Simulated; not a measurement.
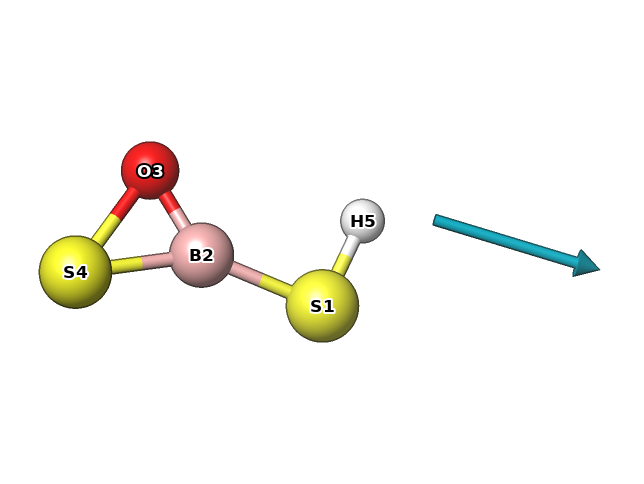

The arrow beside the molecule shows the direction of the dipole moment, from the negative to the positive end (its length means nothing). The computed structure is the end point of a PBE0-D4/def2-TZVP optimisation. No frequency run is at hand to confirm it as a minimum. Properties computed with RKS PBE0-D4/def2-TZVP.

Question: How large is the dipole moment?

Answer: 1.72 D; it points from the side of S4 to the side of H5 (the outermost atoms at the two ends).

The PBE0-D4/def2-TZVP run behind this (5 atoms in its input) took 20 s of wall time on 2 threads of Arm Neoverse V2. The host was shared with other jobs. The program was a development build.
